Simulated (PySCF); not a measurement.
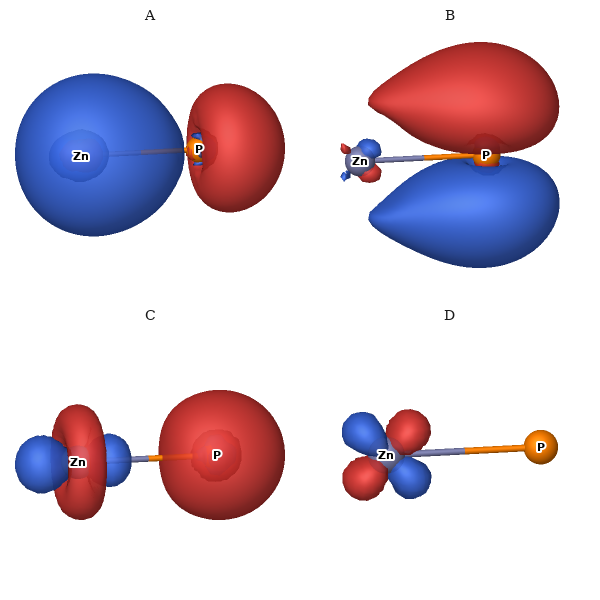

Figure. ZnP (quartet). Four frontier β-spin orbitals, each drawn at the value that holds 80 % of its norm (blue and red are the two phases), in no order; of a degenerate pair one member is drawn.

These are results of PySCF, PBE0/x2c-TZVPPall, spin-free X2C-1e, Gaussian nucleus, at a bond length of 2.441 Å, not measurements.

Label each orbital by symmetry, say whether it is occupied, and order them by energy.

Answer. Orbital D: π, occupied in this spin, −13.58 eV; almost wholly on Zn.
Orbital C: σ, occupied in this spin, −13.06 eV; shared between the atoms (Zn 65 %, P 35 %).
Orbital A: σ, occupied in this spin, −7.43 eV; shared between the atoms (Zn 55 %, P 45 %).
Orbital B: π, empty in this spin, −2.84 eV; mainly on P (90 %).
